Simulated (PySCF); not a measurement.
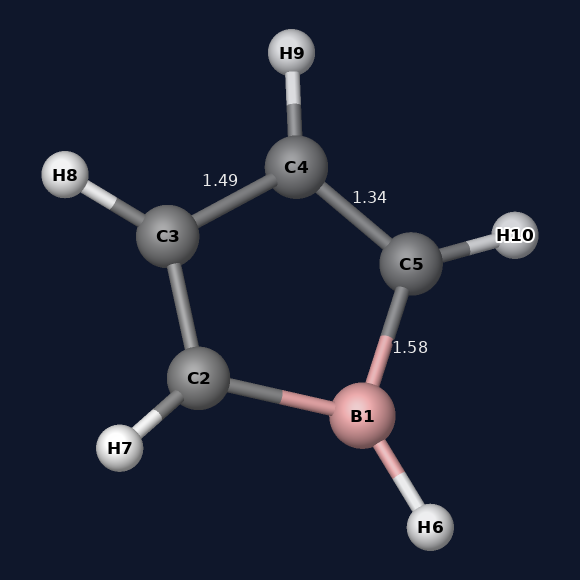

Bond lengths are marked in Å; every bond is drawn as one stick. The computed structure is the end point of a GFN2-xTB optimisation. No frequency run is at hand to confirm it as a minimum.

Question: Assign a bond order to each marked bond.

Answer: B1–C5 single; C3–C4 single; C4–C5 double.

Question: Write the SMILES.

Answer: B1C=CC=C1

Run time: the PBE0/pcSseg-1 NMR shielding run behind this (10 atoms in its input) needed 8.7 s of wall time on one thread (processor not recorded).
